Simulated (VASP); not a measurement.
**Hyperfine calculation of Si$_{63}$C$_{64}$ (charge +1) (part 1 of 8)**

System: Si$_{63}$C$_{64}$ (defect cell, 127 atoms in the cell, total charge +1).
Method: Kohn-Sham DFT of a periodic cell, PBE, VASP PAW PBE potentials, recommended, spin-polarised (VASP 6.6.1).

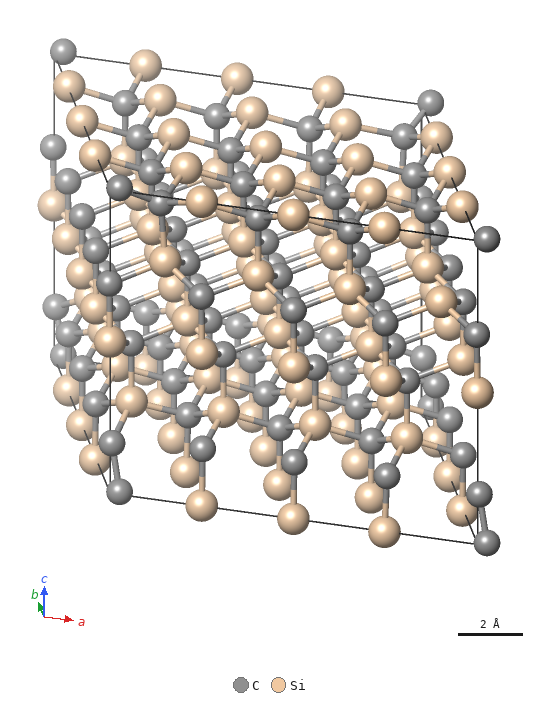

Fig. 1: The structure (ball-and-stick view of the cell of the calculation, seen at an oblique angle). An atom can appear more than once, as a periodic image.

INCAR:
```
SYSTEM = Si63C64
ALGO     = Normal         ! electronic algorithm
EDIFF    = 1E-7           ! SCF threshold, eV
ENCUT    = 420            ! plane-wave cutoff, eV
GGA      = PE             ! functional
ISIF     = 2              ! what is computed and relaxed
ISMEAR   = 0              ! smearing method
ISPIN    = 2              ! spin polarisation
ISYM     = 0            
LASPH    = .True.         ! aspherical terms in the spheres
LCHARG   = .False.        ! write CHGCAR
LEFG     = .True.       
LHYPERFINE= .True.       
LORBIT   = 11             ! projections on sites
LREAL    = .False.        ! projectors in reciprocal space
LWAVE    = .False.        ! write WAVECAR
MAGMOM   = 1 0 0 0 0 0 0 0 0 0 0 0 0 0 0 0 0 0 0 0 0 0 0 0 0 0 0 0 0 0 0 0 0 0 0 0 0 0 0 0 0 0 0 0 0 0 0 0 0 0 0 0 0 0 0 0 0 0 0 0 0 0 0 0 0 0 0 0 0 0 0 0 0 0 0 0 0 0 0 0 0 0 0 0 0 0 0 0 0 0 0 0 0 0 0 0 0 0 0 0 0 0 0 0 0 0 0 0 0 0 0 0 0 0 0 0 0 0 0 0 0 0 0 0 0 0 0 ! initial moments
NCORE    = 4            
NELECT   = 507          
NELM     = 80             ! most SCF steps
NGYROMAG = 10.7084 -8.4655
NUPDOWN  = 1              ! fixed moment
PREC     = Accurate       ! precision mode
SIGMA    = 0.01           ! smearing width, eV
```

KPOINTS:
```
k-points
0
Gamma
  1 1 1
  0 0 0
```

POSCAR:
```
Si63C64                                 
1.0
   12.3760000000      0.0000000000      0.0000000000
   -6.1880000000     10.7179303972      0.0000000000
    0.0000000000      0.0000000000     10.1300000000
  C               Si            
    64    63
Direct
     0.0218832978163005    0.9781167036346180    0.0185896268138932
     0.0039922743852007    0.9960077278612542    0.1675315684809044
     0.0821317125228829    0.1650687401215199    0.4341185229951429
     0.9977675693090783    0.0022324304688902    0.6897665507187967
     0.1480635625099885    0.0695033475274754    0.9492861950360870
     0.9983158946888939    0.2465942730304907    0.1833317865547163
     0.0829321518067802    0.4157109103888458    0.4369267704217756
     0.9991888832609154    0.2515056531559832    0.6858084955676372
     0.1624280357465493    0.3289286815360283    0.9370140051216880
     0.9999024081833736    0.4992188977755989    0.1869828742357391
     0.0835412051185302    0.6669032751053636    0.4392032438104916
     0.9999976001804923    0.5013178203674395    0.6866148868005436
     0.1664912560172340    0.5825792956119018    0.9379739918207435
     0.0009089500640342    0.7487619682792800    0.1889468441395202
     0.0829828068740735    0.9170171940107392    0.4389627584822342
     0.9999166641518464    0.7521213108145955    0.6895861989602649
     0.1678482519626135    0.8321517505790773    0.9392285255684358
     0.2512380340630602    0.9990910526051779    0.1889468445232644
     0.3330634256691368    0.1662974294523183    0.4387875981429641
     0.2478786917435071    0.0000833386041992    0.6895861953398702
     0.4150012161629544    0.0834753228515103    0.9382418655823063
     0.2501340819840480    0.2494503466722819    0.1876096808448945
     0.3331096422369286    0.4158132650922520    0.4389548590928610
     0.2475534241048313    0.2475861194817013    0.6892254128261613
     0.4123854890472218    0.3305365679550745    0.9383260966528979
     0.2500375805702553    0.4990536270901760    0.1869611660124246
     0.3336240914686754    0.6663759071549773    0.4382005133422213
     0.2496161670409400    0.4996642390586018    0.6869444857999603
     0.4167287274302966    0.5832712719692210    0.9375946496540429
     0.2506505065655763    0.7493494928040363    0.1876797227133703
     0.3330967250986350    0.9164587960532699    0.4392032424032475
     0.2500585398671309    0.7499414589035021    0.6875159057307917
     0.4174207039407046    0.8335087438521693    0.9379739918090501
     0.5007811009868703    0.0000975923662340    0.1869828739035791
     0.5829724557818752    0.1667114979857462    0.4377281342505465
     0.4986821774304719    0.0000023977216548    0.6866148826259465
     0.6657716131054645    0.0860314656694328    0.9358682956287198
     0.4997351602722832    0.2499847597524651    0.1873084551258697
     0.5833661497981245    0.4166338526017004    0.4382779898444807
     0.4991624498429963    0.2499853830088032    0.6871632530196987
     0.6651282678062804    0.3348717337173592    0.9378674082351669
     0.5000493139010589    0.4999506869292404    0.1873256889874085
     0.5841867349072798    0.6668903576688484    0.4389548567451861
     0.5000579846363478    0.4999420168560184    0.6877907326343492
     0.6694634343271394    0.5876145134387550    0.9383260925024622
     0.5009463719817525    0.7499624179680872    0.1869611652134971
     0.5842890872085142    0.9170678476607447    0.4369267657833745
     0.5003357583833460    0.7503838310783523    0.6869444835504958
     0.6710713177442160    0.8375719616072856    0.9370140016719493
     0.7534057236353242    0.0016841017485259    0.1833317822715699
     0.8329186805168638    0.1670813180629141    0.4362920480117541
     0.7484943425633055    0.0008111129959386    0.6858084934082319
     0.7497260497304838    0.2502739491221225    0.1863736484289988
     0.8332885030757263    0.4170275441921120    0.4377281353099587
     0.7491305647051897    0.2508694337824051    0.6858308441810828
     0.9139685319114436    0.3342283836847776    0.9358682971078371
     0.7500152423036025    0.5002648412911103    0.1873084547673879
     0.8337025733985588    0.6669365756699831    0.4387875980829032
     0.7500146187764867    0.5008375520158099    0.6871632538771159
     0.9165246784143755    0.5849987845299840    0.9382418683591048
     0.7505496551516340    0.7498659183102763    0.1876096819409489
     0.8349312579008006    0.9178682859418571    0.4341185199058923
     0.7524138832489182    0.7524465781076529    0.6892254059000033
     0.9304966520136209    0.8519364369133643    0.9492861940422236
     0.0829450893347498    0.1630494030664212    0.2434346777124867
     0.9995179355658013    0.0004820633033473    0.4994552085233955
     0.1617611062547328    0.0806300313276983    0.7553640587357262
     0.9971560700131988    0.2532849881534489    0.9977618393571025
     0.0833519122942489    0.4157397007985985    0.2476464068677705
     0.9994185778628073    0.2493375193290016    0.4968425742637061
     0.1660233490847616    0.3329807522519401    0.7484575515942916
     0.0004310899002320    0.5016500728059856    0.0002829168568355
     0.0840528650249257    0.6658745945175246    0.2509519137328761
     0.9997946009517493    0.5000711413480570    0.4994376707934353
     0.1665635883799170    0.5833355777697232    0.7493415430975500
     0.0030700675950380    0.7515466055252632    0.0030796826020989
     0.0850044032308272    0.9149955976520812    0.2497206939054392
     0.9998548181744156    0.7503946561501939    0.5014841990196032
     0.1668475611539226    0.8331524413502227    0.7507679341460227
     0.2484533949067384    0.9969299333417661    0.0030796827532751
     0.3336013143041310    0.1660443610246138    0.2504887427740490
     0.2496053445596054    0.0001451831287489    0.5014841975964396
     0.4152600225445481    0.0834771037672480    0.7496580810184914
     0.2440039163202164    0.2441750788195522    0.0021803860860808
     0.3334400354190578    0.4160256519793233    0.2501766176255391
     0.2488840667587650    0.2484460780181119    0.4998956240196269
     0.4153182497681406    0.3326079977633671    0.7498792310076487
     0.2490476714971468    0.4992240199144943    0.0004484607741426
     0.3338175857851486    0.6661824138895710    0.2499470875457443
     0.2500410777670087    0.4995258869922471    0.4995945007497553
     0.4166855758460538    0.5833144238558746    0.7489585625171126
     0.2508559769565374    0.7491440229311489    0.0006262837303382
     0.3341254046434127    0.9159471347944201    0.2509519125401639
     0.2502037567012392    0.7497962440992593    0.5005286358527590
     0.4166644210051610    0.8334364107821173    0.7493415420452860
     0.4983499259916379    0.9995689092805649    0.0002829163931976
     0.5830905697696904    0.1668535603018382    0.2495680988939506
     0.4999288581945041    0.0002053990470309    0.4994376680026331
     0.6649095394540019    0.0846074457357976    0.7473820909597588
     0.4985090145921708    0.2501460447339738    0.0004069013986168
     0.5833434901659836    0.4166565122826821    0.2498722123972395
     0.4997758185615719    0.2500801295986918    0.5001038610975970
     0.6657484823133965    0.3342515193288416    0.7492385529772688
     0.4999850626168644    0.5000149396264298    0.0003408696545230
     0.5839743487023125    0.6665599649983339    0.2501766166666329
     0.5002074777602792    0.4997925228082917    0.5005358249641095
     0.6673920038259029    0.5846817532389657    0.7498792278207428
     0.5007759801401370    0.7509523279434002    0.0004484590169491
     0.5842602973232476    0.9166480867100096    0.2476464036928664
     0.5004741126535772    0.7499589226448737    0.4995944980004544
     0.6670192462961849    0.8339766483719365    0.7484575480671161
     0.7467150130792560    0.0028439287382033    0.9977618344763556
     0.8329907164707631    0.1670092801143684    0.2482791914351951
     0.7506624785128937    0.0005814201734819    0.4968425720773146
     0.9139646024318989    0.0860353931181812    0.7454535462213223
     0.7479979171376924    0.2520020809533934    0.9996642113491732
     0.8331464398755648    0.4169094300437188    0.2495680991096571
     0.7494968523191095    0.2505031482186402    0.4987215765353847
     0.9153925522862610    0.3350904579678142    0.7473820921546578
     0.7498539566593080    0.5014909873736633    0.0004068997937787
     0.8339556412137892    0.6663986873225425    0.2504887425001620
     0.7499198724658684    0.5002241827828933    0.5001038611702145
     0.9165228974658427    0.5847399789015244    0.7496580829547120
     0.7558249204358286    0.7559960828907034    0.0021803860889543
     0.8369505976981435    0.9170549113695009    0.2434346763635675
     0.7515539222978428    0.7511159335324945    0.4998956198770926
     0.9193699679311876    0.8382388938267151    0.7553640567273227
```

Command:
```bash
cat potpaw_PBE.64/C/POTCAR potpaw_PBE.64/Si/POTCAR > POTCAR
mpirun -np 16 vasp_std > vasp.out
```

OSZICAR:
```
N       E                     dE             d eps       ncg     rms          rms(c)
DAV:   1     0.143394596513E+04    0.14339E+04   -0.20381E+05  1280   0.121E+03
DAV:   2    -0.895248262779E+03   -0.23292E+04   -0.22184E+04  1576   0.232E+02
DAV:   3    -0.106700953499E+04   -0.17176E+03   -0.16987E+03  1496   0.614E+01
DAV:   4    -0.107169912319E+04   -0.46896E+01   -0.46706E+01  1544   0.108E+01
DAV:   5    -0.107181712137E+04   -0.11800E+00   -0.11783E+00  1504   0.176E+00    0.683E+01
DAV:   6    -0.960689047421E+03    0.11113E+03   -0.39424E+02  1432   0.244E+01    0.301E+01
DAV:   7    -0.957945751741E+03    0.27433E+01   -0.30813E+01  1568   0.728E+00    0.135E+01
DAV:   8    -0.957507705606E+03    0.43805E+00   -0.22463E+00  1480   0.230E+00    0.403E+00
DAV:   9    -0.957490943653E+03    0.16762E-01   -0.33881E-01  1432   0.104E+00    0.111E+00
DAV:  10    -0.957503864809E+03   -0.12921E-01   -0.34724E-02  1472   0.329E-01    0.571E-01
DAV:  11    -0.957507333153E+03   -0.34683E-02   -0.56992E-03  1568   0.132E-01    0.295E-01
DAV:  12    -0.957509105972E+03   -0.17728E-02   -0.18299E-03  1360   0.802E-02    0.888E-02
DAV:  13    -0.957509200023E+03   -0.94051E-04   -0.38176E-04  1664   0.376E-02    0.489E-02
DAV:  14    -0.957509243269E+03   -0.43247E-04   -0.11467E-04  1464   0.194E-02    0.193E-02
DAV:  15    -0.957509254976E+03   -0.11706E-04   -0.19667E-05  1528   0.837E-03    0.826E-03
DAV:  16    -0.957509258166E+03   -0.31900E-05   -0.38049E-06  1496   0.353E-03    0.395E-03
DAV:  17    -0.957509259992E+03   -0.18267E-05   -0.10430E-06  1496   0.163E-03    0.218E-03
DAV:  18    -0.957509260518E+03   -0.52540E-06   -0.15838E-07   928   0.786E-04    0.127E-03
DAV:  19    -0.957509260714E+03   -0.19631E-06   -0.10886E-07   848   0.567E-04    0.622E-04
DAV:  20    -0.957509260680E+03    0.34059E-07   -0.16395E-08   736   0.282E-04
   1 F= -.95750926E+03 E0= -.95750926E+03  d E =-.941599E-17  mag=     1.0000
```

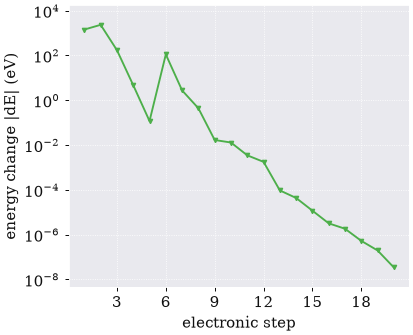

Fig. 2: Convergence of the self-consistent field: energy change |dE| against the electronic step. It takes 20 electronic steps. The density is held fixed in the first few steps, and dE rises again when its update begins.

Parts of OUTCAR:
```
SYSTEM = Si63C64
   EDIFF = 1E-7
   ENCUT = 420
   GGA = PE
   ISIF = 2
   ISMEAR = 0
   ISPIN = 2
   ISYM = 0
   LASPH = .True.
   LORBIT = 11
   LREAL = .False.
   NELECT = 507
   NELM = 80
   NUPDOWN = 1
   PREC = Accurate

 ion  position               nearest neighbor table
   1  0.022  0.978  0.019-   2 1.56   5 1.56  64 1.56
   2  0.004  0.996  0.168-   1 1.56  77 1.93  65 1.95 125 1.95
   3  0.082  0.165  0.434-  66 1.88  70 1.90  86 1.91  65 1.93
   4  0.998  0.002  0.690- 127 1.88  67 1.88 115 1.88  66 1.93
   5  0.148  0.070  0.949-   1 1.56  80 1.94  84 1.95  67 1.97
   6  0.998  0.247  0.183-  68 1.88 113 1.89  65 1.90  69 1.93
   7  0.083  0.416  0.437-  70 1.88  90 1.90  74 1.90  69 1.92
   8  0.999  0.252  0.686- 115 1.87  71 1.90 119 1.90  70 1.91
   9  0.162  0.329  0.937-  68 1.88  84 1.90  71 1.91  88 1.94
  10  1.000  0.499  0.187-  72 1.89  69 1.89 117 1.90  73 1.90
  11  0.084  0.667  0.439-  74 1.89  94 1.89  78 1.90  73 1.91
  12  1.000  0.501  0.687- 119 1.89  75 1.90  74 1.90 123 1.90
  13  0.166  0.583  0.938-  88 1.89  72 1.89  92 1.89  75 1.91
  14  0.001  0.749  0.189-  76 1.88  77 1.89  73 1.89 121 1.89
  15  0.083  0.917  0.439-  66 1.89  82 1.89  78 1.89  77 1.92
  16  1.000  0.752  0.690-  79 1.89 123 1.89  78 1.91 127 1.91
  17  0.168  0.832  0.939-  80 1.88  76 1.88  92 1.88  79 1.91
  18  0.251  0.999  0.189-  80 1.88  77 1.89  93 1.89  81 1.89
  19  0.333  0.166  0.439-  86 1.89  82 1.89 102 1.89  81 1.91
  20  0.248  0.000  0.690-  79 1.89  83 1.89  82 1.91  67 1.91
  21  0.415  0.083  0.938- 100 1.89  96 1.90  80 1.90  83 1.91
  22  0.250  0.249  0.188-  65 1.88  84 1.88  85 1.89  81 1.90
  23  0.333  0.416  0.439-  90 1.89 106 1.90  86 1.90  85 1.91
  24  0.248  0.248  0.689-  71 1.89  87 1.90  67 1.91  86 1.92
  25  0.412  0.331  0.938- 100 1.89  87 1.91  84 1.92 104 1.92
  26  0.250  0.499  0.187-  69 1.89  88 1.89  85 1.90  89 1.90
  27  0.334  0.666  0.438-  90 1.89 110 1.89  94 1.90  89 1.91
  28  0.250  0.500  0.687-  71 1.89  75 1.90  91 1.90  90 1.90
  29  0.417  0.583  0.938- 104 1.89 108 1.91  88 1.91  91 1.91
  30  0.251  0.749  0.188-  89 1.89  92 1.89  73 1.90  93 1.90
  31  0.333  0.916  0.439-  98 1.89  94 1.89  82 1.90  93 1.91
  32  0.250  0.750  0.688-  95 1.89  75 1.89  94 1.89  79 1.90
  33  0.417  0.834  0.938- 108 1.89  96 1.89  92 1.89  95 1.91
  34  0.501  0.000  0.187-  96 1.89 109 1.89  97 1.90  93 1.90
  35  0.583  0.167  0.438- 118 1.89  98 1.89 102 1.89  97 1.91
  36  0.499  0.000  0.687-  99 1.89  95 1.90  98 1.90  83 1.90
  37  0.666  0.086  0.936- 112 1.87 116 1.89  99 1.91  96 1.91
  38  0.500  0.250  0.187-  81 1.89  97 1.89 100 1.89 101 1.90
  39  0.583  0.417  0.438- 106 1.89 122 1.89 102 1.89 101 1.91
  40  0.499  0.250  0.687- 103 1.89  83 1.89  87 1.89 102 1.89
  41  0.665  0.335  0.938- 116 1.88 120 1.89 100 1.89 103 1.91
  42  0.500  0.500  0.187- 104 1.89 101 1.89 105 1.90  85 1.90
  43  0.584  0.667  0.439- 110 1.89 106 1.90 126 1.90 105 1.91
  44  0.500  0.500  0.688-  91 1.89 106 1.90 107 1.90  87 1.90
  45  0.669  0.588  0.938- 120 1.89 107 1.91 124 1.92 104 1.92
  46  0.501  0.750  0.187- 109 1.89 108 1.89 105 1.90  89 1.90
  47  0.584  0.917  0.437- 114 1.88 110 1.90  98 1.90 109 1.92
  48  0.500  0.750  0.687- 111 1.89  95 1.90  91 1.90 110 1.90
  49  0.671  0.838  0.937- 112 1.88 124 1.90 111 1.91 108 1.94
  50  0.753  0.002  0.183- 112 1.88 113 1.89 125 1.90 109 1.93
  51  0.833  0.167  0.436- 114 1.89  70 1.89 118 1.90 113 1.90
  52  0.748  0.001  0.686- 115 1.87 111 1.90  99 1.90 114 1.91
  53  0.750  0.250  0.186- 116 1.89 113 1.89  97 1.90 117 1.90
  54  0.833  0.417  0.438- 118 1.89  74 1.89 122 1.89 117 1.91
  55  0.749  0.251  0.686- 119 1.89  99 1.89 118 1.90 103 1.90
  56  0.914  0.334  0.936-  68 1.87 116 1.89 119 1.91  72 1.91
  57  0.750  0.500  0.187- 121 1.89 117 1.89 120 1.89 101 1.90
  58  0.834  0.667  0.439- 126 1.89  78 1.89 122 1.89 121 1.91
  59  0.750  0.501  0.687- 103 1.89 123 1.89 107 1.89 122 1.89
  60  0.917  0.585  0.938- 120 1.89  72 1.90  76 1.90 123 1.91
  61  0.751  0.750  0.188- 125 1.88 124 1.88 105 1.89 121 1.90
  62  0.835  0.918  0.434-  66 1.88 114 1.90 126 1.91 125 1.93
  63  0.752  0.752  0.689- 111 1.89 107 1.90 127 1.91 126 1.92
  64  0.930  0.852  0.949-   1 1.56  76 1.94 124 1.95 127 1.97
  65  0.083  0.163  0.243-  22 1.88   6 1.90   3 1.93   2 1.95  84 2.99 125 3.04  77 3.08  81 3.08
                            85 3.12 113 3.12  68 3.12  66 3.12  69 3.13  70 3.15  86 3.15
  66  1.000  0.000  0.499-   3 1.88  62 1.88  15 1.89   4 1.93 126 3.08  86 3.08  70 3.08 114 3.08
                           115 3.09  78 3.10  82 3.10 127 3.12  67 3.12  77 3.12 125 3.12  65 3.12
  67  0.162  0.081  0.755-   4 1.88  20 1.91  24 1.91   5 1.97 127 3.00  84 3.05  79 3.10  71 3.10
                           115 3.10  80 3.10  83 3.12  66 3.12  87 3.13  82 3.14
  68  0.997  0.253  0.998-  56 1.87   9 1.88   6 1.88  72 3.05  69 3.07 116 3.08  88 3.08 119 3.08
                           113 3.09 112 3.10  71 3.11  84 3.11 115 3.12  65 3.12
  69  0.083  0.416  0.248-  26 1.89  10 1.89   7 1.92   6 1.93  88 3.07  68 3.07 113 3.09  70 3.09
                            72 3.09  73 3.09  85 3.09  89 3.10 117 3.10  90 3.12  74 3.12  65 3.13
  70  0.999  0.249  0.497-   7 1.88  51 1.89   3 1.90   8 1.91 115 3.07 114 3.08  66 3.08 113 3.09
                            69 3.09  86 3.09  90 3.10 118 3.10  74 3.10  71 3.11 119 3.12  65 3.15
  71  0.166  0.333  0.748-  24 1.89  28 1.89   8 1.90   9 1.91  87 3.09 115 3.09  90 3.09  86 3.09
                            75 3.10  67 3.10  91 3.10  68 3.11  70 3.11  88 3.11 119 3.11  84 3.13
  72  0.000  0.502  0.000-  13 1.89  10 1.89  60 1.90  56 1.91  68 3.05  76 3.08  92 3.08  73 3.09
                            69 3.09  88 3.09 117 3.10 120 3.10  75 3.10 123 3.11 116 3.11 119 3.12
  73  0.084  0.666  0.251-  14 1.89  30 1.90  10 1.90  11 1.91  77 3.08  74 3.08  76 3.08  89 3.09
                            72 3.09  69 3.09  94 3.09 117 3.09  93 3.09 121 3.10  92 3.10  78 3.12
  74  1.000  0.500  0.499-  11 1.89  54 1.89  12 1.90   7 1.90 119 3.07  73 3.08 118 3.09 122 3.09
                            94 3.09  78 3.10 117 3.10  75 3.10  90 3.10  70 3.10 123 3.11  69 3.12
  75  0.167  0.583  0.749-  32 1.89  12 1.90  28 1.90  13 1.91  94 3.09  79 3.09 119 3.09  71 3.10
                            95 3.10  91 3.10  74 3.10  90 3.10 123 3.10  72 3.10  92 3.10  88 3.11
  76  0.003  0.752  0.003-  17 1.88  14 1.88  60 1.90  64 1.94  80 3.04  77 3.05  72 3.08  73 3.08
                            92 3.08 124 3.09 121 3.09  79 3.10 127 3.10 120 3.11 123 3.13
  77  0.085  0.915  0.250-  14 1.89  18 1.89  15 1.92   2 1.93  80 3.05  76 3.05  93 3.08  73 3.08
                            65 3.08 125 3.08 121 3.09  81 3.09  82 3.10  78 3.10  66 3.12
  78  1.000  0.750  0.501-  58 1.89  15 1.89  11 1.90  16 1.91 126 3.08 123 3.08  82 3.09 122 3.09
                            79 3.10  66 3.10  74 3.10  77 3.10  94 3.10 121 3.10  73 3.12 127 3.14
  79  0.167  0.833  0.751-  16 1.89  20 1.89  32 1.90  17 1.91  83 3.09 123 3.09  95 3.09  75 3.09
                            67 3.10 127 3.10  78 3.10  82 3.10  80 3.10  76 3.10  94 3.10  92 3.11
  80  0.248  0.997  0.003-  17 1.88  18 1.88  21 1.90   5 1.94  76 3.04  77 3.05  96 3.08  93 3.08
                            92 3.08  84 3.09  81 3.09  79 3.10  67 3.10 100 3.11  83 3.13
  81  0.334  0.166  0.250-  38 1.89  18 1.89  22 1.90  19 1.91  97 3.08  65 3.08 100 3.09  77 3.09
                            84 3.09 102 3.09  80 3.09  85 3.09 101 3.10  86 3.10  93 3.10  82 3.10
  82  0.250  0.000  0.501-  19 1.89  15 1.89  31 1.90  20 1.91  86 3.08  83 3.08  78 3.09 102 3.09
                            79 3.10  66 3.10  98 3.10  77 3.10  94 3.10  81 3.10  93 3.12  67 3.14
  83  0.415  0.083  0.750-  40 1.89  20 1.89  36 1.90  21 1.91  82 3.08  99 3.08  87 3.08  79 3.09
                           102 3.10 103 3.10  95 3.10 100 3.11  96 3.11  98 3.11  67 3.12  80 3.13
  84  0.244  0.244  0.002-  22 1.88   9 1.90  25 1.92   5 1.95  65 2.99  67 3.05  80 3.09  81 3.09
                            68 3.11 100 3.11  85 3.12  88 3.13  71 3.13  87 3.15
  85  0.333  0.416  0.250-  22 1.89  26 1.90  42 1.90  23 1.91 101 3.09  69 3.09  89 3.09  81 3.09
```

Cost: the VASP run behind this (127 atoms in its input) needed 3.9 min of wall time on 16 MPI ranks of AMD EPYC 9R45 (Zen 5). The host was shared, so the time is rough.
